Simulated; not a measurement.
# CH6AlN: molecular dynamics, part 2 of 2

Aim: follow the molecule's vibrations and see whether its bonds hold. The start is relaxed first. Runs: 250 steps of 1 fs at constant energy, with velocities drawn for 300 K; 250 steps of 0.25 fs at constant energy, with velocities drawn for 50 K.

RKS PBE0-D4/6-31G*.

**8. Run 2**

250 steps of 0.25 fs at constant energy, with velocities drawn for 50 K, starting from the last frame of an earlier run, with new velocities.

Input file input.yaml:

```yaml
crystal:
  periodic: [false, false, false]
  atoms:
    - { symbol: Al, position_ang: [0.024681, -0.132039, -0.078035] }
    - { symbol: H, position_ang: [0.037148, -0.541136, 1.471251] }
    - { symbol: "N", position_ang: [1.593156, -0.046396, -0.875432] }
    - { symbol: H, position_ang: [2.489419, 0.00603, -0.481386] }
    - { symbol: H, position_ang: [1.674759, 0.272834, -1.877237] }
    - { symbol: C, position_ang: [-1.687965, 0.058977, -0.977277] }
    - { symbol: H, position_ang: [-2.277261, -0.872357, -1.112561] }
    - { symbol: H, position_ang: [-2.382862, 0.629246, -0.33702] }
    - { symbol: H, position_ang: [-1.55211, 0.609455, -1.930527] }
basis:
  gaussian: { orbitals: "6-31G*" }
hamiltonian:
  xc: pbe0
  dispersion: d4
md:
  timestep: 0.25
  n_steps: 250
  ensemble: nve
  temperature: 50.0
  initial_velocities: maxwell_boltzmann
  seed: 698588
```

Run with:

```
$ dft run input.yaml --threads 1 --pin off --max-ram 2048MiB --backend cpu --events-out ev --progress --plain --runs-dir out
```

What it wrote (excerpt; [...] marks lines left out):

```text
Warning: RAYON_NUM_THREADS=1 ignored (pool sized by the plan → 1); use --threads N
[...]
Functional definition: PBE0
[...]
697 factors; integrals over basis functions are off by at most 5.4e-4 eV
[...]
mean field -9215.65443628 eV, -338.6690539385 hartree, gradient 2.7e-5 eV, S^2 0.000000; 0 other end points of the search recorded, 0 dependent functions left out
[...]
reference -9215.65446523 eV, -338.6690550022 hartree; 16, 16 occupied and 45, 45 virtual orbitals, 697 factors
md step     0: t =     0.00 fs  T =    50.0 K  F+E_penalty+E_count = -9215.75578490 eV  E_kin = 0.045241 eV  conserved = -9215.71054390 eV  (22 SCF iters)
[...]
md step    18: t =     4.50 fs  T =   117.4 K  F+E_penalty+E_count = -9215.81687134 eV  E_kin = 0.106263 eV  conserved = -9215.71060797 eV  (20 SCF iters)
[...]
md step    36: t =     9.00 fs  T =    79.2 K  F+E_penalty+E_count = -9215.78220461 eV  E_kin = 0.071677 eV  conserved = -9215.71052724 eV  (21 SCF iters)
[...]
md step    54: t =    13.50 fs  T =   110.8 K  F+E_penalty+E_count = -9215.81087675 eV  E_kin = 0.100288 eV  conserved = -9215.71058836 eV  (20 SCF iters)
[...]
md step    72: t =    18.00 fs  T =    95.6 K  F+E_penalty+E_count = -9215.79711036 eV  E_kin = 0.086529 eV  conserved = -9215.71058116 eV  (20 SCF iters)
md step    73: t =    18.25 fs  T =    97.4 K  F+E_penalty+E_count = -9215.79874605 eV  E_kin = 0.088137 eV  conserved = -9215.71060864 eV  (20 SCF iters)
md step    74: t =    18.50 fs  T =   101.9 K  F+E_penalty+E_count = -9215.80283745 eV  E_kin = 0.092182 eV  conserved = -9215.71065576 eV  (21 SCF iters)
```

**9. The output, continued: dynamics from the last frame of an earlier run**

The log, continued (excerpt; [...] marks lines left out):

```text
md step    75: t =    18.75 fs  T =   108.2 K  F+E_penalty+E_count = -9215.80863865 eV  E_kin = 0.097921 eV  conserved = -9215.71071798 eV  (22 SCF iters)
[...]
md step    99: t =    24.75 fs  T =   154.3 K  F+E_penalty+E_count = -9215.85053013 eV  E_kin = 0.139595 eV  conserved = -9215.71093489 eV  (24 SCF iters)
[...]
md step   123: t =    30.75 fs  T =    87.5 K  F+E_penalty+E_count = -9215.78967090 eV  E_kin = 0.079147 eV  conserved = -9215.71052438 eV  (21 SCF iters)
[...]
md step   147: t =    36.75 fs  T =   120.3 K  F+E_penalty+E_count = -9215.81961591 eV  E_kin = 0.108886 eV  conserved = -9215.71073001 eV  (21 SCF iters)
[...]
md step   171: t =    42.75 fs  T =   124.5 K  F+E_penalty+E_count = -9215.82358633 eV  E_kin = 0.112636 eV  conserved = -9215.71095055 eV  (24 SCF iters)
md step   172: t =    43.00 fs  T =   117.3 K  F+E_penalty+E_count = -9215.81700802 eV  E_kin = 0.106109 eV  conserved = -9215.71089918 eV  (22 SCF iters)
```

**10. The log goes on: dynamics from the last frame of an earlier run**

Output, continued (excerpt; [...] marks lines left out):

```text
md step   173: t =    43.25 fs  T =   107.7 K  F+E_penalty+E_count = -9215.80829391 eV  E_kin = 0.097459 eV  conserved = -9215.71083464 eV  (21 SCF iters)
[...]
md step   192: t =    48.00 fs  T =   162.8 K  F+E_penalty+E_count = -9215.85822655 eV  E_kin = 0.147326 eV  conserved = -9215.71090030 eV  (24 SCF iters)
[...]
md step   211: t =    52.75 fs  T =   136.4 K  F+E_penalty+E_count = -9215.83408541 eV  E_kin = 0.123382 eV  conserved = -9215.71070346 eV  (21 SCF iters)
[...]
md step   230: t =    57.50 fs  T =   130.1 K  F+E_penalty+E_count = -9215.82844594 eV  E_kin = 0.117759 eV  conserved = -9215.71068711 eV  (21 SCF iters)
[...]
md step   249: t =    62.25 fs  T =   107.5 K  F+E_penalty+E_count = -9215.80787851 eV  E_kin = 0.097270 eV  conserved = -9215.71060847 eV  (21 SCF iters)
[...]
md step   250: t =    62.50 fs  T =    97.9 K  F+E_penalty+E_count = -9215.79916398 eV  E_kin = 0.088595 eV  conserved = -9215.71056858 eV  (23 SCF iters)
Total energy: -9215.79919319 eV, -338.6743736568 hartree
Atom 0 at     0.019331    -0.146185    -0.016513 Å, force     0.143543     0.076092    -0.570300 eV/Å
Atom 1 at     0.060148    -0.572655     1.518169 Å, force     0.056259     0.021605     0.004382 eV/Å
Atom 2 at     1.549536    -0.022768    -0.932415 Å, force    -0.588183     0.820469    -2.053390 eV/Å
Atom 3 at     2.454414    -0.127738    -0.550777 Å, force     1.078513    -0.194331     0.587845 eV/Å
Atom 4 at     1.666137     0.319482    -1.929756 Å, force    -0.485123    -0.653104     1.806692 eV/Å
Atom 5 at    -1.638026     0.081874    -1.030165 Å, force    -0.224256    -0.274554     0.201792 eV/Å
Atom 6 at    -2.092032    -0.931274    -1.068657 Å, force     0.146473     0.315469    -0.441267 eV/Å
Atom 7 at    -2.357350     0.640415    -0.430509 Å, force    -0.159997     0.321931     0.085015 eV/Å
Atom 8 at    -1.587951     0.553327    -2.030704 Å, force     0.032771    -0.433579     0.379232 eV/Å
Dipole moment:     0.135777     0.097595    -0.156730 e Å
```

Wall time 6.8 min (1 thread of Arm Neoverse V2, shared host); peak memory 0.1 GiB.

**11. The trajectory**

The trajectory, every 13 steps (energies from step 0):

```csv
time (fs),T (K),potential energy change (meV/atom),total energy change (meV/atom)
0.0,50,0.0,0.00
3.2,119,-6.9,-0.02
6.5,175,-12.6,-0.05
9.8,104,-5.5,-0.02
13.0,101,-5.1,0.00
16.2,155,-10.6,-0.03
19.5,127,-7.8,-0.04
22.8,81,-3.2,-0.01
26.0,123,-7.4,-0.01
29.2,172,-12.3,-0.05
32.5,122,-7.3,-0.04
35.8,85,-3.5,0.00
39.0,129,-8.0,-0.03
42.2,129,-8.0,-0.05
45.5,90,-4.0,-0.01
48.8,133,-8.4,-0.01
52.0,176,-12.7,-0.04
55.2,147,-9.8,-0.03
58.5,115,-6.5,0.00
61.8,134,-8.4,-0.02
62.5,98,-4.8,0.00
```

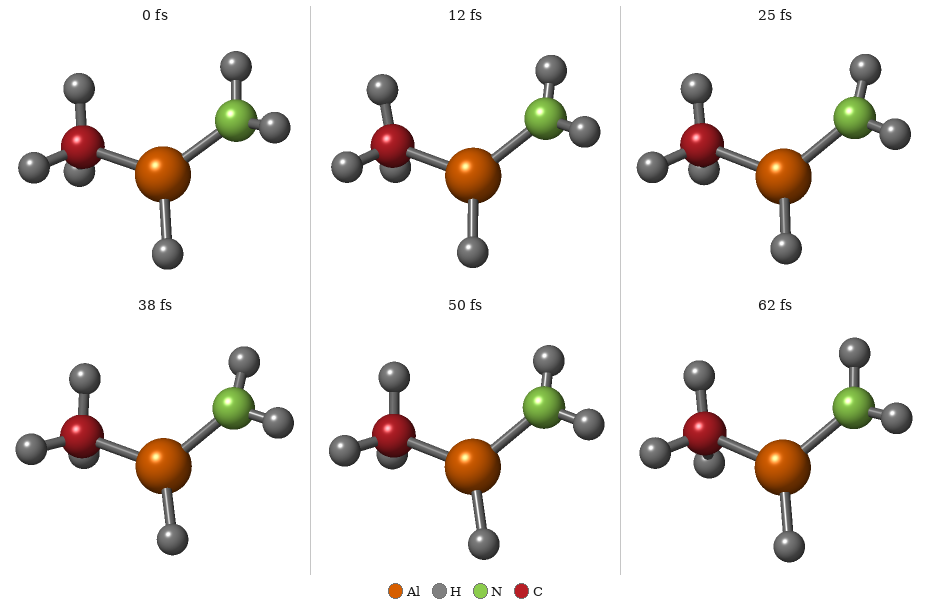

Six frames of the run, seen from a chosen angle. Sticks join atoms within a bonding distance in each frame.

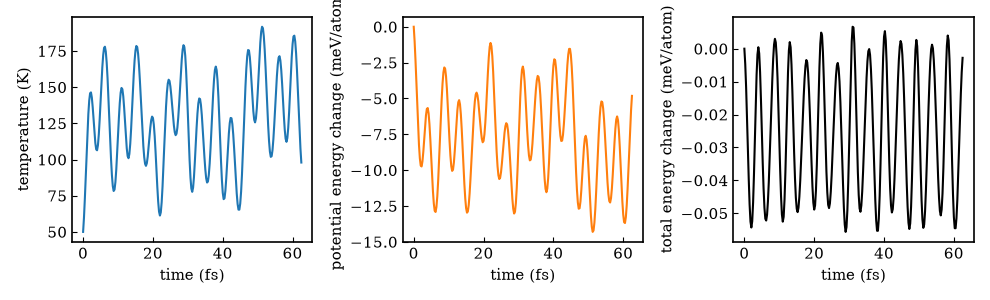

Traces against time; each panel has its own scale.

**12. Frames from the trajectory**

Extended XYZ, with forces in eV/Å:

```xyz
9
time_fs=7.8 T=114 dE=-0.0578
Al    0.022   -0.145   -0.069   -0.068   -0.217    0.011
H     0.005   -0.448    1.494    0.130    0.018    0.070
N     1.596   -0.032   -0.889   -0.933    0.437   -1.881
H     2.463    0.006   -0.407    0.870    0.023    0.139
H     1.669    0.211   -1.911    0.165   -0.395    1.707
C    -1.689    0.066   -0.980    0.516    0.201   -1.028
H    -2.197   -0.880   -1.198   -0.167    0.007    0.363
H    -2.260    0.685   -0.297   -0.633    0.028    0.169
H    -1.653    0.596   -1.955    0.119   -0.102    0.447
9
time_fs=15.5 T=178 dE=-0.1159
Al    0.019   -0.162   -0.058    0.179    0.328   -0.296
H     0.045   -0.345    1.534    0.080   -0.074   -0.127
N     1.590   -0.013   -0.903    0.549    0.074   -0.253
H     2.483   -0.016   -0.412   -0.316   -0.076   -0.053
H     1.782    0.136   -1.899   -0.386   -0.098    0.586
C    -1.682    0.082   -0.998   -0.011    0.093    0.822
H    -2.170   -0.879   -1.139   -0.286   -0.286   -0.052
H    -2.310    0.663   -0.301   -0.049   -0.166   -0.114
H    -1.704    0.608   -1.940    0.240    0.207   -0.513
9
time_fs=23.5 T=124 dE=-0.0672
Al    0.019   -0.173   -0.054    0.206    0.611   -0.356
H     0.131   -0.285    1.528   -0.006   -0.161    0.059
N     1.588    0.005   -0.909    0.532   -0.331    1.648
H     2.483   -0.077   -0.395   -0.860    0.068   -0.511
H     1.767    0.061   -1.882    0.063    0.087   -0.924
C    -1.681    0.096   -1.002   -0.790   -0.602    1.135
H    -2.194   -0.878   -1.101    0.286    0.034   -0.470
H    -2.420    0.608   -0.345    0.578    0.239   -0.286
H    -1.637    0.601   -1.961   -0.009    0.053   -0.293
9
time_fs=31.2 T=78 dE=-0.0250
Al    0.023   -0.171   -0.056   -0.001    0.443    0.212
H     0.211   -0.312    1.531   -0.111   -0.103   -0.090
N     1.581    0.015   -0.904    0.404   -0.418    2.908
H     2.473   -0.148   -0.398   -0.930    0.210   -0.722
H     1.695    0.010   -1.864    0.491    0.067   -2.328
C    -1.697    0.088   -0.982    0.484   -0.362   -1.140
H    -2.136   -0.893   -1.264   -0.212    0.411    0.542
H    -2.387    0.723   -0.421   -0.216   -0.271    0.057
H    -1.550    0.560   -1.981    0.090    0.022    0.562
9
time_fs=39.0 T=129 dE=-0.0720
Al    0.026   -0.160   -0.055   -0.411   -0.029    0.564
H     0.236   -0.398    1.507   -0.097   -0.028    0.077
N     1.569    0.015   -0.897    0.901   -0.354    1.050
H     2.483   -0.196   -0.481   -0.699    0.200    0.027
H     1.693    0.001   -1.872    0.016    0.157   -1.528
C    -1.695    0.070   -0.986    0.871    0.187   -0.500
H    -2.214   -0.854   -1.244    0.001   -0.151   -0.095
H    -2.401    0.713   -0.481   -0.269    0.256    0.407
H    -1.412    0.596   -1.916   -0.313   -0.238   -0.002
9
time_fs=47.0 T=171 dE=-0.1103
Al    0.021   -0.149   -0.042    0.006   -0.349    0.279
H     0.205   -0.500    1.509   -0.066    0.079   -0.022
N     1.569    0.006   -0.911   -0.315   -0.072   -0.225
H     2.450   -0.206   -0.465    0.086    0.072   -0.148
H     1.653    0.075   -1.921    0.184    0.035    0.266
C    -1.672    0.061   -1.000   -0.150    0.490    0.624
H    -2.252   -0.826   -1.228    0.132   -0.544   -0.204
H    -2.395    0.689   -0.451    0.316    0.115   -0.060
H    -1.417    0.572   -1.921   -0.193    0.174   -0.511
9
time_fs=54.8 T=124 dE=-0.0674
Al    0.016   -0.145   -0.024    0.413   -0.226   -0.531
H     0.137   -0.559    1.511   -0.017    0.087    0.016
N     1.561   -0.007   -0.926   -0.653    0.388   -1.650
H     2.446   -0.174   -0.504    0.788   -0.097    0.313
H     1.687    0.192   -1.952   -0.300   -0.297    1.677
C    -1.654    0.066   -1.011   -0.368    0.246   -0.098
H    -2.143   -0.900   -1.246   -0.076    0.337    0.557
H    -2.309    0.738   -0.410   -0.067   -0.630   -0.361
H    -1.557    0.535   -1.998    0.280    0.191    0.077
9
time_fs=62.5 T=98 dE=-0.0434
Al    0.019   -0.146   -0.017    0.143    0.076   -0.570
H     0.060   -0.573    1.518    0.056    0.022    0.004
N     1.550   -0.023   -0.932   -0.588    0.821   -2.053
H     2.454   -0.128   -0.551    1.079   -0.194    0.588
H     1.666    0.320   -1.930   -0.485   -0.653    1.807
C    -1.638    0.082   -1.030   -0.224   -0.275    0.202
H    -2.092   -0.931   -1.069    0.146    0.316   -0.441
H    -2.357    0.640   -0.430   -0.160    0.322    0.085
H    -1.588    0.553   -2.031    0.033   -0.434    0.379
```

On run 2: The temperature starts at 50 K and averages 129 K in the second half, where it ranges from 65 to 192 K; the start was no minimum (force components up to 2.8 eV/Å), and the potential energy that it sheds (8 meV/atom) turns into motion, which in so few atoms is no thermal temperature. The total energy strays from its start by at most 0.06 meV/atom, 0.4 % of the mean kinetic energy, which is good for a step of 0.25 fs. The bonding pattern survives the run.

**13. Summary of results**

The summary covers parts 1 to 2.

| quantity | value |
| --- | --- |
| relaxation of the start | 9 moves, 0.850 eV lower |
| run 1: length | 250 steps of 1 fs |
| run 1: temperature, first and last step | 300 and 113 K |
| run 1: temperature, second half | mean 148 K, from 63 to 229 K |
| run 1: potential energy, second half | +16 meV/atom from this run's first step |
| run 1: largest change of the total energy | 1.29 meV/atom |
| run 1: bonds formed or broken | 0 |
| run 2: length | 250 steps of 0.25 fs |
| run 2: temperature, first and last step | 50 and 98 K |
| run 2: temperature, second half | mean 129 K, from 65 to 192 K |
| run 2: potential energy, second half | -8 meV/atom from this run's first step |
| run 2: largest change of the total energy | 0.06 meV/atom |
| run 2: bonds formed or broken | 0 |

What this shows: Mean temperatures of the second halves: 148 K, 129 K. No bond formed or broke in any run. Averages from a run of 62 fs with 9 atoms are rough. The nuclei move classically, without zero-point motion, which matters most for hydrogen.
